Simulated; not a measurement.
**Stack of F-SiSi-F chair under VSi2As4, shifted by a third of the diagonal in a perpendicular field**

What dipole does a perpendicular field induce in the stack of F-SiSi-F chair under VSi2As4, shifted by a third of the diagonal? A positive field points along +c.

Main program and level: unnamed code; plane-wave DFT, PBE+U-D3(BJ), built-in PAW.

### 1. The structure

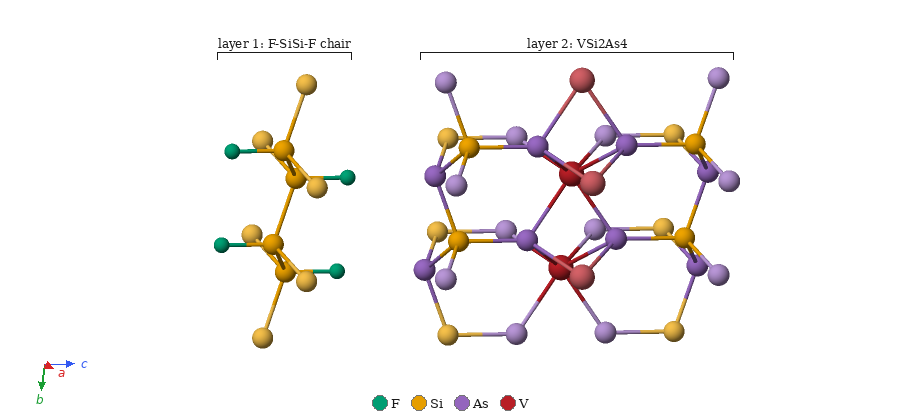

Start, viewed from the side, with the c axis across the page; fluorine teal, silicon orange, arsenic purple, vanadium red. 1×2×1 cells are drawn. Some periodic images of atoms are drawn too.

The cell holds 11 atoms: 2 F, 4 Si, 4 As and 1 V. Its edges and angles: a = 3.647 Å, b = 3.646 Å, c = 62.629 Å, α = 90.0°, β = 90.0°, γ = 120.0°. Regions: layer 1: F-SiSi-F chair, 4 atoms (2 F and 2 Si); layer 2: VSi2As4, 7 atoms (4 As, 2 Si and 1 V). Vacuum lies along c.

### 2. Relaxation

The starting cell is a guess, so the in-plane lattice and the atoms are relaxed first, with the slab cut off from its images along the normal.

The input, input.yaml:

```yaml
crystal:
  lattice:
    - [3.6465, 0.0, 0.0]
    - [-1.82325, 3.1579616349, 0.0]
    - [0.0, 0.0, 62.6287023472]
  atoms:
    - { symbol: F, position: [0.6666666667, 0.3333333333, 0.3736306058] }
    - { symbol: Si, position: [0.6666666667, 0.3333333333, 0.4004553672] }
    - { symbol: Si, position: [0.3333333333, 0.6666666667, 0.412271036] }
    - { symbol: F, position: [0.3333333333, 0.6666666667, 0.4390957974] }
    - { symbol: As, position: [0.3333333333, 0.6666666667, 0.4846020892] }
    - { symbol: Si, position: [0.6666666667, 0.3333333333, 0.4967685735] }
    - { symbol: As, position: [0.6666666667, 0.3333333333, 0.5323752509] }
    - { symbol: V, position: [0.3333333333, 0.6666666667, 0.5554857417], spin: 1.0 }
    - { symbol: As, position: [0.6666666667, 0.3333333333, 0.5785962325] }
    - { symbol: Si, position: [0.6666666667, 0.3333333333, 0.6142029099] }
    - { symbol: As, position: [0.3333333333, 0.6666666667, 0.6263693942] }
  periodic: [true, true, false]
magnetization:
  spin_polarized: true
kpoints:
  mp_grid: { grid: [12, 12, 1] }
hamiltonian:
  xc: pbe
  dispersion: d3bj
  hubbard: { sites: [{ species: V, l: d, u_eff: 4.0 }] }
scf:
  occupations: { method: fermi_dirac, width: 0.05 }
  convergence: { dr2_threshold: 1.0e-09 }
relax:
  f_tol: 0.004
  max_steps: 90
  cell: {}
output:
  write_potential: true
  write_density: true
  volumetric_format: npy
```

Started as:

```sh
$ dft run input.yaml --threads 8 --pin off --max-ram 12288MiB --backend cpu --events-out ev --progress --plain --runs-dir out
```

Numbers of over 12 decimals in the logs are rounded to 6 here.

The program printed:

```text
Warning: relax.cell: scf.convergence.dr2_threshold = 1e-9 eV is looser than the 1.64887415261e-10 eV advised for a relaxation that steers and ends on the stress (1e-10 eV for each atom of the cell: 11, times the square of relax.cell.stress_2d_tol = 0.05 N/m over 25.8 Å (the atoms' height at the walk's start and 5 Å past either face), 1.936e-2 GPa, over a crystal's default 0.05). What an SCF threshold leaves in a stress goes as its square root, and in the free energy as the threshold itself, and one threshold admits the most on a small cell: [figures from the program's tests cut] Set scf.convergence.dr2_threshold to 1.64887415261e-10 eV or tighter. [rest of the remark cut]
F: projections on atomic orbitals take those of the free atom [He] 2s2 2p5, of charge +0.00 (hamiltonian.pseudopotentials.projection_atoms); the dataset's partial waves leave at most 1.6e-8 of an orbital's norm unspanned inside its sphere
Si: projections on atomic orbitals take those of the free atom [Ne] 3s2 3p2, of charge +0.00 (hamiltonian.pseudopotentials.projection_atoms); the dataset's partial waves leave at most 6.1e-8 of an orbital's norm unspanned inside its sphere
As: projections on atomic orbitals take those of the free atom [Ar] 3d10 4s2 4p3, of charge +0.00 (hamiltonian.pseudopotentials.projection_atoms); the dataset's partial waves leave at most 1.7e-6 of an orbital's norm unspanned inside its sphere
V: projections on atomic orbitals take those of the free atom [Ne] 3s2 3p6 3d3 4s2, of charge +0.00 (hamiltonian.pseudopotentials.projection_atoms); the dataset's partial waves leave at most 5.8e-7 of an orbital's norm unspanned inside its sphere
Engine: dft, aarch64-unknown-linux-gnu
Pseudopotentials: kind: paw
Pseudopotential: F, paw, valence charge 7, recommended cutoff 420 eV (normal), F.paw
Pseudopotential: Si, paw, valence charge 4, recommended cutoff 420 eV (normal), Si.paw
Pseudopotential: As, paw, valence charge 15, recommended cutoff 420 eV (normal), As.paw
Pseudopotential: V, paw, valence charge 13, recommended cutoff 420 eV (normal), V.paw
Functional definition: PBE
  parameter kappa = 0.804
  parameter beta = 0.066725
  exchange = pbe_x(kappa = kappa, mu = beta*pi^2/3)
  correlation = pbe_c(beta = beta)
Crystal: 11 atoms, lattice volume = 721.201 Å³
Basis set: ecut = 420 eV, 13853 PW (Γ), exchange–correlation on 50×50×864 points (8 copies of the dense FFT grid, shifted against one another)
Bands: 63, of which v1, the nominal top of the filled ones, is band 52 counted from 1 (51 counted from 0)
Symmetry: 6 space group operations
Space group: P3m1 (ITA 156), of the structure as read, at distance tolerance 9.0e-5 Å
Magnetic group: BNS 156.49 (UNI 1279), of the structure as read, at distance tolerance 9.0e-5 Å
k-points: 19 of 144 (time reversal used)
Non-local potential: F, projectors of the file, l = 0: 2, l = 1: 2, l = 2: 1
Non-local potential: Si, projectors of the file, l = 0: 2, l = 1: 2, l = 2: 2
Non-local potential: As, projectors of the file, l = 0: 2, l = 1: 2, l = 2: 3, l = 3: 1
Non-local potential: V, projectors of the file, l = 0: 3, l = 1: 2, l = 2: 3, l = 3: 1
PAW form: soft (Blöchl's): semilocal exchange-correlation on the pseudo side does not see the compensation charge
PAW one-centre angular grid: F, 110 points (default); XC on 64 Gauss nodes
PAW one-centre angular grid: Si, 110 points (default); XC on 64 Gauss nodes
PAW one-centre angular grid: As, 590 points (default); XC on 64 Gauss nodes
PAW one-centre angular grid: V, 590 points (default); XC on 64 Gauss nodes
Starting moments: Σ|m| = 1 μB on 1 of 11 sites
Initial wavefunctions: pseudopotential atomic-orbital guess
Functional: x = pbe(κ = 0.804, μ = 0.219515), c = pbe(β = 0.066725)
SCF iter   1: F=—  HF=-26497.465606 eV  |F-HF|=—  |Δ(HF+E_count)|=         —  Δρ=1.81e-2 (↑1.62e-2 ↓1.81e-2)  dr2=8.28e0  dr2_m=7.94e-2  M=0.987 μB ∫|m|=1.661 μB  β_m=1.00  ethr=3.10e-3  ⟨swp⟩=12.9  Hψ=13762  notcnv=0  defer=13
preconditioner: auto → none  [metal: Δε(μ)=0.080 eV  Ē_g=8.703 eV  σ=0.050 eV  W_gap=0.38  n_scr=38 (ndim 8)  ℏωp=9.9 eV  f_vac=0.698  D(μ)=0.63/eV (n_scr^D=6)  sad-step TF]
SCF iter   2: F=—  HF=-26496.629275 eV  |F-HF|=—  |Δ(HF+E_count)|=   8.36e-1  Δρ=1.40e-2 (↑1.40e-2 ↓9.89e-3)  dr2=8.07e0  dr2_m=1.75e-1  M=1.227 μB ∫|m|=2.251 μB  β_m=1.00  ethr=3.10e-3  ⟨swp⟩=2.8  Hψ=4375  notcnv=0  defer=112
SCF iter   3: F=—  HF=-26503.379787 eV  |F-HF|=—  |Δ(HF+E_count)|=    6.75e0  Δρ=4.02e-2 (↑4.02e-2 ↓1.64e-2)  dr2=4.24e2  dr2_m=1.28e0  M=0.593 μB ∫|m|=0.686 μB  β_m=0.30  ethr=3.10e-3  ⟨swp⟩=5.5  Hψ=4818  notcnv=0  defer=155
SCF iter   4: F=—  HF=-26548.673734 eV  |F-HF|=—  |Δ(HF+E_count)|=    4.53e1  Δρ=8.29e-2 (↑8.29e-2 ↓7.91e-2)  dr2=1.02e4  dr2_m=6.95e-1  M=2.029 μB ∫|m|=2.582 μB  β_m=1.00  ethr=3.10e-3  ⟨swp⟩=15.6  Hψ=12679  notcnv=0  defer=160
SCF iter   5: F=—  HF=-26499.127913 eV  |F-HF|=—  |Δ(HF+E_count)|=    4.95e1  Δρ=1.11e-2 (↑1.11e-2 ↓1.06e-2)  dr2=1.97e2  dr2_m=4.42e-2  M=1.960 μB ∫|m|=2.710 μB  β_m=1.00  ethr=3.10e-3  ⟨swp⟩=8.6  Hψ=7945  notcnv=0  defer=72
SCF iter   6: F=—  HF=-26498.917282 eV  |F-HF|=—  |Δ(HF+E_count)|=   2.11e-1  Δρ=1.19e-2 (↑1.19e-2 ↓1.13e-2)  dr2=8.55e1  dr2_m=4.14e-2  M=2.089 μB ∫|m|=2.949 μB  β_m=1.00  ethr=3.10e-3  ⟨swp⟩=6.3  Hψ=5795  notcnv=0  defer=88
SCF iter   7: F=—  HF=-26496.651105 eV  |F-HF|=—  |Δ(HF+E_count)|=    2.27e0  Δρ=6.64e-3 (↑6.56e-3 ↓6.64e-3)  dr2=3.43e0  dr2_m=3.51e-2  M=1.558 μB ∫|m|=2.811 μB  β_m=0.30  ethr=3.10e-3  ⟨swp⟩=5.0  Hψ=4914  notcnv=0  defer=89
SCF iter   8: F=—  HF=-26496.426237 eV  |F-HF|=—  |Δ(HF+E_count)|=   2.25e-1  Δρ=5.72e-3 (↑5.72e-3 ↓4.03e-3)  dr2=2.90e0  dr2_m=4.00e-2  M=1.468 μB ∫|m|=2.771 μB  β_m=0.30  ethr=3.10e-3  ⟨swp⟩=2.8  Hψ=3748  notcnv=0  defer=135
SCF iter   9: F=—  HF=-26496.298440 eV  |F-HF|=—  |Δ(HF+E_count)|=   1.28e-1  Δρ=2.72e-3 (↑2.72e-3 ↓2.44e-3)  dr2=1.55e0  dr2_m=5.86e-3  M=1.611 μB ∫|m|=2.953 μB  β_m=1.00  ethr=2.81e-3  ⟨swp⟩=2.8  Hψ=3181  notcnv=0  defer=135
SCF iter  10: F=—  HF=-26496.246748 eV  |F-HF|=—  |Δ(HF+E_count)|=   5.17e-2  Δρ=1.95e-3 (↑1.95e-3 ↓1.20e-3)  dr2=6.19e-1  dr2_m=3.56e-3  M=1.621 μB ∫|m|=3.051 μB  β_m=1.00  ethr=1.51e-3  ⟨swp⟩=2.7  Hψ=3560  notcnv=0  defer=138
SCF iter  11: F=—  HF=-26496.239507 eV  |F-HF|=—  |Δ(HF+E_count)|=   7.24e-3  Δρ=1.97e-3 (↑1.97e-3 ↓1.05e-3)  dr2=4.14e-1  dr2_m=4.16e-3  M=1.537 μB ∫|m|=3.002 μB  β_m=0.30  ethr=6.01e-4  ⟨swp⟩=3.1  Hψ=3160  notcnv=0  defer=138
[...]
SCF iter   1: F=—  HF=-26497.941810 eV  |F-HF|=—  |Δ(HF+E_count)|=         —  Δρ=5.15e-7 (↑5.15e-7 ↓3.97e-7)  dr2=9.15e-9  dr2_m=1.05e-10  M=2.038 μB ∫|m|=3.237 μB  β_m=0.30  ethr=2.37e-7  ⟨swp⟩=5.5  Hψ=51184  notcnv=0
eigensolver tolerance schedule: the retry pair's looser diagonalisation over-reported the residual by 26715.54 of it (diagonalisation noise at an unbounded share of the residual, at the tolerance the schedule requests for it); recorded, not acted on — ethr = c·dr2/N_el stays at c = 1.0e-1
SCF iter   2: F=—  HF=-26497.941986 eV  |F-HF|=—  |Δ(HF+E_count)|=   1.76e-4  Δρ=5.01e-7 (↑5.01e-7 ↓2.84e-7)  dr2=1.39e-8  dr2_m=2.07e-10  M=2.038 μB ∫|m|=3.237 μB  β_m=0.30  ethr=8.88e-12  ⟨swp⟩=6.1  Hψ=22033  notcnv=0
SCF iter   3: F=—  HF=-26497.941986 eV  |F-HF|=—  |Δ(HF+E_count)|=   9.52e-9  Δρ=2.26e-7 (↑2.26e-7 ↓2.26e-7)  dr2=1.33e-8  dr2_m=3.45e-11  M=2.038 μB ∫|m|=3.237 μB  β_m=0.20  ethr=8.88e-12  ⟨swp⟩=2.1  Hψ=6270  notcnv=0
SCF iter   4: F=—  HF=-26497.941986 eV  |F-HF|=—  |Δ(HF+E_count)|=   2.86e-9  Δρ=1.86e-7 (↑1.86e-7 ↓1.55e-7)  dr2=5.26e-9  dr2_m=1.49e-11  M=2.038 μB ∫|m|=3.237 μB  β_m=0.14  ethr=8.88e-12  ⟨swp⟩=1.9  Hψ=5748  notcnv=0
SCF iter   5: F=—  HF=-26497.941986 eV  |F-HF|=—  |Δ(HF+E_count)|=  3.38e-10  Δρ=1.62e-7 (↑1.62e-7 ↓1.26e-7)  dr2=1.23e-9  dr2_m=9.76e-12  M=2.038 μB ∫|m|=3.237 μB  β_m=0.16  ethr=5.11e-12  ⟨swp⟩=1.6  Hψ=5618  notcnv=0
SCF iter   6: F=-26497.941986 eV  HF=-26497.941986 eV  |F-HF|=5.31e-8  |Δ(HF+E_count)|=   3.69e-9  Δρ=1.51e-7 (↑1.51e-7 ↓1.05e-7)  dr2=7.20e-10  dr2_m=1.15e-11  M=2.038 μB ∫|m|=3.237 μB  ethr=1.00e-12  ⟨swp⟩=2.4  Hψ=9840  notcnv=0
SCF 1 converged in 6 iterations: F = -26497.941986 eV  dr2 = 7.20e-10
iter 1 solved again at ethr=1.00e-12 eV; its pass at ethr=9.71e-7 eV (dr2=6.54e-10 eV) is discarded
SCF iter   1: F=—  HF=-26497.941986 eV  |F-HF|=—  |Δ(HF+E_count)|=         —  Δρ=1.46e-7 (↑1.46e-7 ↓1.01e-7)  dr2=6.50e-10  dr2_m=1.15e-11  M=2.038 μB ∫|m|=3.237 μB  ethr=1.00e-12  ⟨swp⟩=1.9  Hψ=49092  notcnv=0
SCF iter   2: F=—  HF=-26497.941986 eV  |F-HF|=—  |Δ(HF+E_count)|=   5.50e-8  Δρ=4.78e-7 (↑4.78e-7 ↓1.68e-7)  dr2=8.82e-9  dr2_m=2.17e-10  M=2.038 μB ∫|m|=3.237 μB  β_m=0.30  ethr=1.00e-12  ⟨swp⟩=5.0  Hψ=25112  notcnv=0  defer=56
SCF iter   3: F=—  HF=-26497.941986 eV  |F-HF|=—  |Δ(HF+E_count)|=   7.24e-9  Δρ=7.15e-7 (↑7.15e-7 ↓4.89e-7)  dr2=2.03e-7  dr2_m=5.38e-10  M=2.038 μB ∫|m|=3.237 μB  β_m=0.18  ethr=1.00e-12  ⟨swp⟩=4.0  Hψ=22118  notcnv=0  defer=56  recentre
SCF iter   4: F=—  HF=-26497.941986 eV  |F-HF|=—  |Δ(HF+E_count)|=   7.41e-9  Δρ=1.36e-7 (↑9.22e-8 ↓1.36e-7)  dr2=1.94e-8  dr2_m=1.50e-11  M=2.038 μB ∫|m|=3.237 μB  β_m=0.13  ethr=1.00e-12  ⟨swp⟩=4.0  Hψ=19471  notcnv=0  defer=56
SCF iter   5: F=-26497.941986 eV  HF=-26497.941986 eV  |F-HF|=1.40e-9  |Δ(HF+E_count)|=  8.44e-10  Δρ=5.07e-8 (↑5.07e-8 ↓3.83e-8)  dr2=1.56e-10  dr2_m=2.11e-12  M=2.038 μB ∫|m|=3.237 μB  ethr=1.00e-12  ⟨swp⟩=1.7  Hψ=22956  notcnv=0
SCF 2 converged in 5 iterations: F = -26497.941986 eV  dr2 = 1.56e-10
WARN: a single-point calculation of the run's input, under the relaxation's own `scf.mixing.negative_modes` where the relaxation goes by `scf.lower_state_search: light` itself or types `scf.max_iter`, was made at the relaxed geometry, from the density of the relaxation's final state, in 11 SCF iterations in all. It converged -0.0 meV from the relaxation's final energy, with moments (0.00, 0.00, 0.00, 0.00, -0.02, 0.00, -0.12, 2.25, -0.12, 0.00, -0.02 Bohr magnetons, atom by atom), which does not count as lower, and the relaxation's result stands. No further magnetic order was relaxed to its end, and one can end lower (see `relax.adjacent_minimum`). [rest of the remark cut]
SCF converged after 9 iterations
Magnetization: 2.0378 μB (52.5189 up, 50.4811 down)
Absolute magnetization: 3.2253 μB (∫|ρ↑−ρ↓|, with the PAW one-centre terms)
Spin contamination: 0.4342 ħ² per cell (⟨S²⟩ above its minimum at these occupations)
Per-site moments (μB) at R_I (Å): [(-5.6407133188141347e-5, 0.668997), (-1.087854950365094e-5, 0.668997), (-4.618005694536287e-5, 0.671089), (-0.000226319, 0.671089), (-0.018609, 0.992800), (-0.00264906, 0.966110), (-0.123676, 0.966110), (2.251459, 1.073793), (-0.124528, 0.965436), (-0.00266835, 0.965436), (-0.018081, 0.993071)]
Free energy (F): -26497.941986 eV
Harris-Foulkes:  -26497.941986 eV  (|F-HF|=1.00e-7)
Internal energy: -26497.925643 eV  (E = F + TS)
E sigma→0 (E₀):  -26497.933814 eV
Entropy (-TS):   -0.016343 eV (-1.486 meV/atom)
Fermi energy:    -5.640815 eV
--- Per-component energies (eV) ---
  E_band       = -2692.587925
  E_kinetic    = 1323.284169
  E_local      = -785150.847495  (includes V_loc(G=0)·N_el)
  E_nonlocal   = -2475.035403
  E_hartree    = 391948.791850
  E_xc         = -825.895273
  E_vxc        = -871.245819  (∫ρ·V_xc dr)
  E_hubbard    = 2.521084  (on-site DFT+U / exact-exchange correction)
  E_vhub       = -2.345523  (the Hubbard potential's part of the band-sum identity)
  E_paw        = -10907.386507  (= ΣΔE_a)
  E_vpaw       = 586.018247  (= ΣTr[D̂ρ^β])
  E_aug_tail   = 0.004456  (compensation charges beyond the density's cutoff)
  E_ewald      = 379589.406222
  E_disp       = -2.768745  (pairwise vdW)
  E_smearing   = -0.016343  (= −TS)
  E_closure    = -0.000000  (closes the sum)
  Σ components = -26497.941986   (vs F -26497.941986, Δ=0.00e0)
--- Forces (eV/Å), atoms counted from 1 ---
  atom   1  F     -0.00016855    -0.00009731    -0.00074581
  atom   2  Si     0.00130184     0.00075162     0.00311496
  atom   3  Si    -0.00130937    -0.00075597    -0.00068423
  atom   4  F      0.00031058     0.00017932    -0.00143451
  atom   5  As     0.00018152     0.00010480    -0.00098907
  atom   6  Si    -0.00076559    -0.00044201     0.00059749
  atom   7  As     0.00197691     0.00114137    -0.00110770
  atom   8  V     -0.00291961    -0.00168564     0.00001213
  atom   9  As     0.00193798     0.00111889     0.00035382
  atom  10  Si    -0.00073760    -0.00042585    -0.00226608
  atom  11  As     0.00019094     0.00011024     0.00310999
  max |Σ_I F_I| component: 3.90e-5 eV/Å
--- 2D stress c σ (N/m, compression-positive) ---
        0.011485       0.018914      -0.000000
        0.018914      -0.010354      -0.000000
       -0.000000      -0.000000       0.000000
  P = ½ c Tr σ = 0.0006 N/m
--- Band table (eV; the first three rows and the last of 86) ---
  k-point 0 ↑: bands = [... 48 lower, -6.1286, -6.1083, -5.9348, -5.8324, -5.7086, -3.6891, -3.6027, -3.4309, ... 7 higher]
  k-point 1 ↑: bands = [... 48 lower, -6.3042, -6.2809, -6.0685, -6.0323, -5.4547, -3.8015, -3.5202, -3.1210, ... 7 higher]
  k-point 2 ↑: bands = [... 48 lower, -6.5191, -6.4432, -6.4224, -6.1308, -5.1512, -4.4370, -3.9308, -3.2057, ... 7 higher]
  k-point 42 ↓: bands = [... 48 lower, -6.5833, -5.8684, -5.7764, -4.2320, -4.1832, -3.8518, -3.7520, -2.7663, ... 7 higher]
  the weakly bound empty levels are not read free of the cell's end (hubbard_term)
--- Relaxed structure (17 steps of the walk, 16 accepted, 3 SCFs on fresh bases) ---
  F+E_penalty+E_count = -26497.94198571 eV   max|allowed force component| = 3.119e-3 eV/Å   (the final SCF, on the basis selected at the relaxed cell)
  cell:  # Å, volume = 755.2511 Å³
    - [3.741628, 0.017298, 0]
    - [-1.855834, 3.214398, 0]
    - [0, 0, 62.6287023472]
  atoms:
    - { symbol: F, position: [0.668734, 0.334367, 0.364711] }
    - { symbol: Si, position: [0.668147, 0.334073, 0.390606] }
    - { symbol: Si, position: [0.332249, 0.666124, 0.403212] }
    - { symbol: F, position: [0.331859, 0.665930, 0.429188] }
    - { symbol: As, position: [0.329421, 0.664711, 0.482791] }
    - { symbol: Si, position: [0.664726, 0.332363, 0.500001] }
    - { symbol: As, position: [0.670529, 0.335265, 0.537396] }
    - { symbol: V, position: [0.336937, 0.668468, 0.560901] }
    - { symbol: As, position: [0.670415, 0.335208, 0.584358] }
    - { symbol: Si, position: [0.664466, 0.332233, 0.621727] }
    - { symbol: As, position: [0.329183, 0.664592, 0.638961] }
```

Elapsed: 44 min, on 8 threads of Arm Neoverse V2, shared host; peak memory 8.8 GiB; 5.8 h of CPU time.

Step by step:

```
step  energy less that of the first step (eV)  largest force component (eV/Å)  volume (Å³)
   1                                   0.0000                          3.0993       721.20
   2                                  -1.0459                          1.3319       731.93
   3                                  -1.3656                          0.4546       743.57
   4                                  -1.5017                          0.1152       752.53
   5                                  -1.5366                          0.0912       749.92
   6                                  -1.5440                          0.0566       749.80
   7                                  -1.5450                          0.0251       750.55
   8                                  -1.5454                          0.0034       750.42
   9                                  -1.5455                          0.0039       750.42
 10*                                  -1.5559                          0.0044       750.42
  11                                  -1.5558                          0.0066       751.24
  12                                  -1.5555                          0.0497       751.50
  13                                  -1.5558                          0.0004       751.52
 14*                                  -1.5560                          0.0004       751.52
  15                                  -1.6884                          0.1772       751.52
  16                                  -1.6953                          0.0556       754.75
  17                                  -1.6959                          0.0196       755.25
  18                                  -1.6959                          0.0073       755.39
  19                                  -1.6960                          0.0031       755.25
 20*                                  -1.6970                          0.0031       755.25
 20*                                  -1.6970                          0.0031       755.25
```

Relaxation steps marked * repeat the geometry before them on a plane-wave basis chosen anew for their cell, so energy and pressure can jump there. Relaxation step 12 was tried and not accepted.

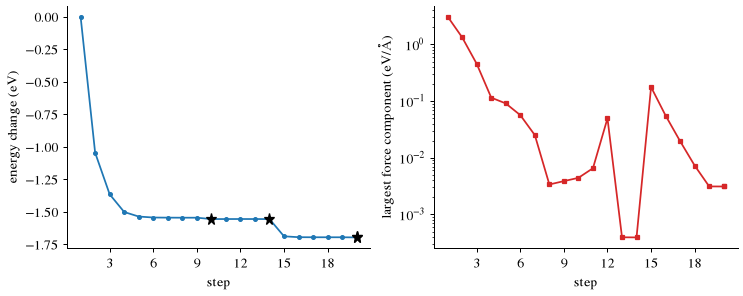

Energy and largest force along the relaxation. Stars mark steps on a basis chosen anew.

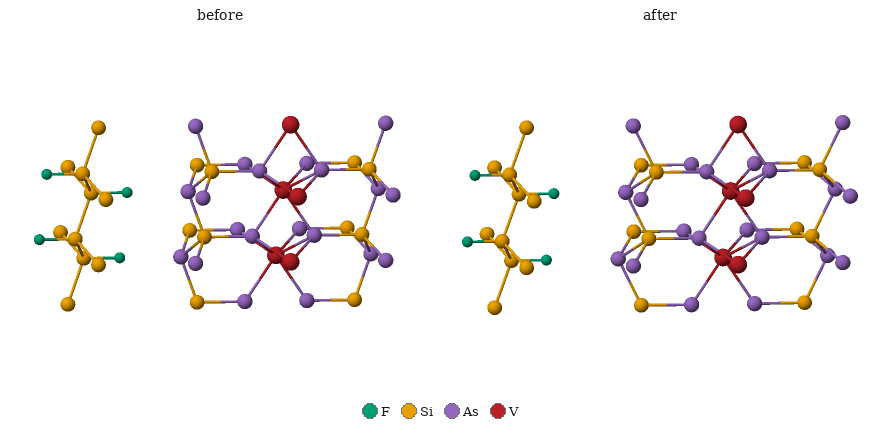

Before and after, at one scale.

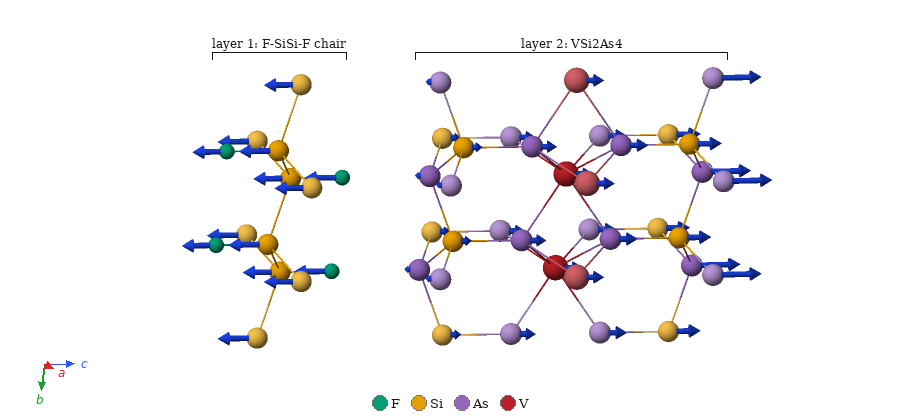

Displacements in the relaxation, exaggerated, measured against the changing cell; the longest in the cell stands for 0.79 Å. 1×2×1 cells are drawn. Some periodic images of atoms are drawn too.

| cell as run | before | after | change |
| --- | --- | --- | --- |
| a (Å) | 3.647 | 3.742 | +2.6 % |
| b (Å) | 3.646 | 3.712 | +1.8 % |
| γ (°) | 120.00 | 119.74 | -0.2 % |

The atoms that moved most (Å, along periodic axes as changes of fractional coordinates times the final cell, across vacuum about the mean position):

```csv
atom,dx,dy,dz,length
As11,-0.012,-0.007,0.789,0.789
F4,-0.004,-0.002,-0.620,0.621
Si2,0.004,0.002,-0.617,0.617
Si3,-0.003,-0.002,-0.567,0.567
F1,0.006,0.003,-0.559,0.559
Si10,-0.006,-0.004,0.471,0.471
As9,0.011,0.006,0.361,0.361
V8,0.010,0.006,0.339,0.339
```

This step gave:

* energy at zero smearing: -26497.9338 eV
* total moment: 2.038 μB

(Continued in part 2 of 4.)

[Logs are printed without paths, hosts, clocks, repeated set-up lines and the standing remarks that a program may print on its own settings, such as how far it seeks lower states.]

[Hosts, paths, dates, database ids (printed as entryN), source tags and the programs' standing remarks are cut or masked in the printed files.]

[Maps of the electrostatic potential energy from the program leave out the sawtooth potential of an applied field or a dipole correction, so their vacuum need not be flat; planar profiles and work functions include it.]
